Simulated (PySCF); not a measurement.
# Single-point calculation, with input and output: BH

BH, computed with RKS-based PBE, B def2-TZVP, H def2-TZVP; non-relativistic Hamiltonian; density fitting (PySCF 2.14.0).

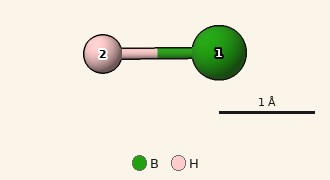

The structure as given in the input (ball-and-stick view, seen on its broad side; atoms are numbered from 1 in the order of the input).

### The input
```python
from pyscf import gto, scf, dft
mol = gto.M(atom='''
B      0.000000     0.000000     0.000000
H      0.000000     0.000000     1.228000''',
    basis={'B': 'def2-TZVP', 'H': 'def2-TZVP'},
    charge=0, spin=0)
mf = dft.RKS(mol, xc='PBE')
mf.grids.atom_grid = (50, 194)
aux = {'B': 'def2-universal-JKFIT', 'H': 'def2-universal-JKFIT'}
mf = mf.density_fit(auxbasis=aux)
mf.conv_tol = 1e-08
mf.diis_space = 10
mf.max_cycle = 60
mf.init_guess = 'minao'
mf.verbose = 4
mf.kernel()
```

The script is an equivalent of the set-up of the self-consistent field. The run itself was carried out by a driver, which started from the orbitals of the step before it where there was one and computed the further properties.

Hardware: 2 threads of Arm Neoverse V2, 24 GiB of memory available, shared host.

Command:
```bash
OMP_NUM_THREADS=2 python axn.py task.json out
```

### Log
```
init E= -25.1565620387125
  HOMO = -0.21597566319031  LUMO = -0.11984834412695  gap/eV = 2.61576
cycle= 1 E= -25.235838352811  delta_E= -0.0793  |g|= 0.094  |ddm|= 0.862
  HOMO = -0.197592909346882  LUMO = -0.128488763493384  gap/eV = 1.88042
cycle= 2 E= -25.2385817078356  delta_E= -0.00274  |g|= 0.0254  |ddm|= 0.16
  HOMO = -0.200701994126367  LUMO = -0.126297889500149  gap/eV = 2.02464
cycle= 3 E= -25.2387773276067  delta_E= -0.000196  |g|= 0.00544  |ddm|= 0.0345
  HOMO = -0.202444890935272  LUMO = -0.127706388501633  gap/eV = 2.03374
cycle= 4 E= -25.2387911666326  delta_E= -1.38e-05  |g|= 0.000838  |ddm|= 0.0146
  HOMO = -0.202155489210549  LUMO = -0.127488029750122  gap/eV = 2.03181
cycle= 5 E= -25.2387914803984  delta_E= -3.14e-07  |g|= 3.59e-05  |ddm|= 0.00169
  HOMO = -0.202145024962338  LUMO = -0.12747600546723  gap/eV = 2.03185
cycle= 6 E= -25.2387914808648  delta_E= -4.66e-10  |g|= 5.81e-06  |ddm|= 6.02e-05
  HOMO = -0.202147598680559  LUMO = -0.127479348189189  gap/eV = 2.03183
Extra cycle  E= -25.2387914808776  delta_E= -1.28e-11  |g|= 3.04e-06  |ddm|= 1.44e-05
converged SCF energy = -25.2387914808776
```

### Key numbers

- outcome: converged
- SCF energy: −25.238791 hartree
- peak memory: 0.21 GiB

Cost: the PySCF run behind this (2 atoms in its input) needed 0.3 s of wall time on 2 threads of Arm Neoverse V2. The machine was shared with other jobs.
